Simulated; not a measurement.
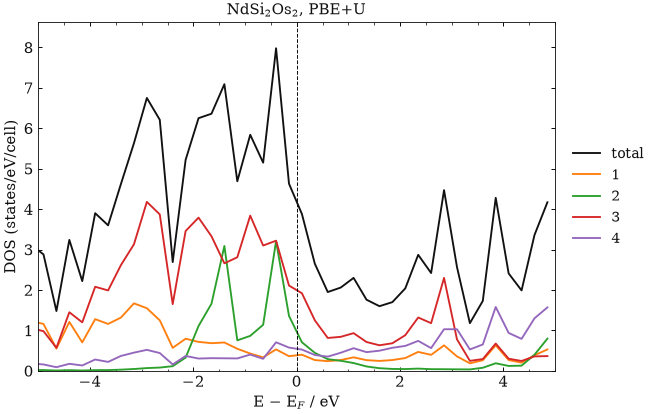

Density of states. Energies are counted from the Fermi level. The partial curves are projected on Löwdin-orthogonalised atomic shells.

Structure: NdSi₂Os₂, space group P1 (No. 1), 5 atoms in the cell, a distorted cell; a = 4.07 Å, b = 4.28 Å, c = 5.94 Å, α = 67.14°, β = 68.79°, γ = 89.99°.

Level of theory: DFT with PBE, PAW plane waves, Ueff = 7.48 eV on Nd f; Ueff = 0.55 eV on Os d, no spin polarisation, 5×5×4 k mesh, 420 eV cutoff, cold smearing of 0.027 eV.

The numbered curves are projections. Which is which? The candidates: Nd 4f, Nd 5d, Os 5d, Si 3p.

1 is Si 3p; 2 is Nd 4f; 3 is Os 5d; 4 is Nd 5d.

What is the density of states at the Fermi level?

It is a metal. The density of states at the Fermi level isn't well fixed here: it changes fast, and within 0.3 eV it runs from 2.9 to 6.6 per eV and cell.

The open f shell carries no moment in this run, so this isn't likely the ground state. This magnetic state lies 791 meV an atom above the lowest one found. The atoms aren't at rest in this cell (largest force 1.7 eV/Å), so the relaxed material can differ. Spin-orbit coupling is left out, which matters for Os and Nd.

Run time: the run behind this (5 atoms in its input) took 3 min (wall time) on one thread (processor not recorded). The program was a development build.
